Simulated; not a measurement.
**C2HBCl (doublet): density, localisation and related maps**

```csv
atom,x (Å),y (Å),z (Å)
C,0.8087,-0.0909,0.7802
C,-0.3217,-0.0986,0.3395
B,-1.7439,-0.1261,-0.0359
Cl,-2.5235,-0.0120,-1.5514
H,1.8042,-0.0834,1.1611
```

Geometry: PBE0-D4/def2-TZVP.

Theory: UKS PBE0-D4/def2-TZVPP.

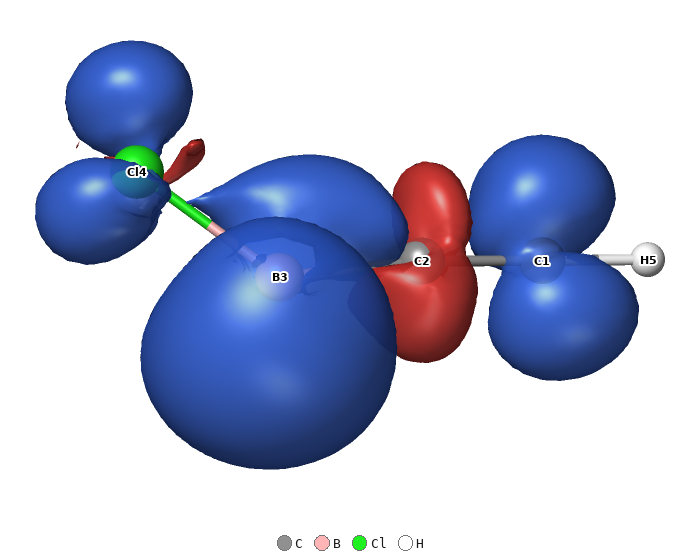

Figure 1. Isosurfaces of the spin density (α minus β) at +0.015 (blue) and −0.015 e/Å³ (red), seen at a tilt.

Question: Where is the unpaired spin?

Answer: The unpaired spin (1 electron) lies mostly on B3 (about 0.7), C1 (about 0.1) and Cl4 (about 0.1), in electrons by Hirshfeld's partition.

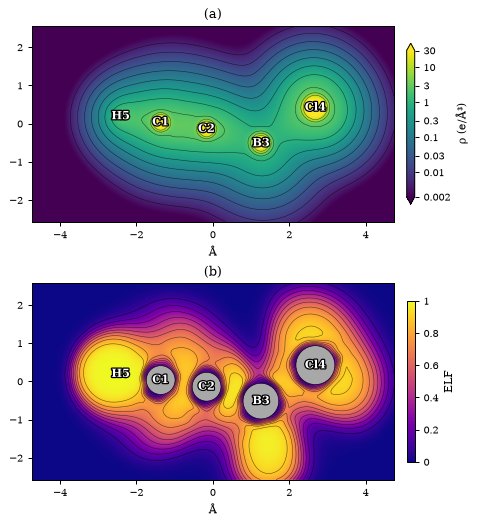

Figure 2. (a) electron density; (b) electron localisation function on the molecular plane. Grey discs cover the atomic cores in the ELF map.

Question: What do the fields say about this system?

Answer:
- The plane passes through C, B, Cl and H nuclei.
- C–C (1.21 Å): the density is about 2.9 e/Å³ at the midpoint; the ELF peaks at about 0.90 between the atoms; a short, multiple covalent bond.
- C–B (1.47 Å): the density is about 1.6 e/Å³ at the midpoint; the ELF peaks at about 0.95 between the atoms, as expected for a covalent bond.
- B–Cl (1.71 Å): the density is about 1.5 e/Å³ at the midpoint; the ELF peaks at about 0.90 between the atoms, as expected for a short, strongly polar bond.
- C–H (1.07 Å): the density is about 2.1 e/Å³ at the midpoint; the ELF climbs to about 1 towards the hydrogen, as it does in any bond to H; an ordinary covalent bond to hydrogen.
- The ELF also peaks beside B3 and Cl4, away from the bonds: non-bonding electrons, paired or unpaired.

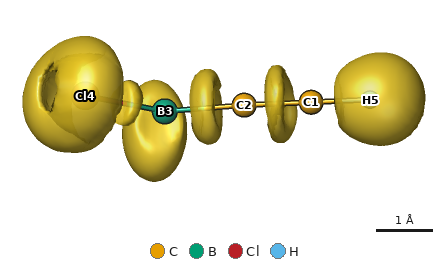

Figure 3. Isosurface of the electron localisation function at 0.85 (yellow), seen from one side. Only the valence region is drawn (cores and ρ < 0.01 e/Å³ removed).

Question: Identify the bonds, lone pairs and shells in this picture.

Answer: The ELF exceeds this value in one region between bonded B–C atoms (shared pairs), one region between bonded B–Cl atoms (shared pairs), one region between bonded C–C atoms (shared pairs), one region around a hydrogen nucleus, one ring or bowl of non-bonding electrons around Cl and one lobe on B, pointing away from the bonds (non-bonding electrons).

The PBE0-D4/def2-TZVPP run behind this (5 atoms in its input) took 3.5 s of wall time on 2 threads of Arm Neoverse V1. Launch command: `dft run in.yaml --threads 2 --pin off --events-out ev --progress --plain --max-ram 4352MiB`. The host was shared with other jobs. The program was a development build.
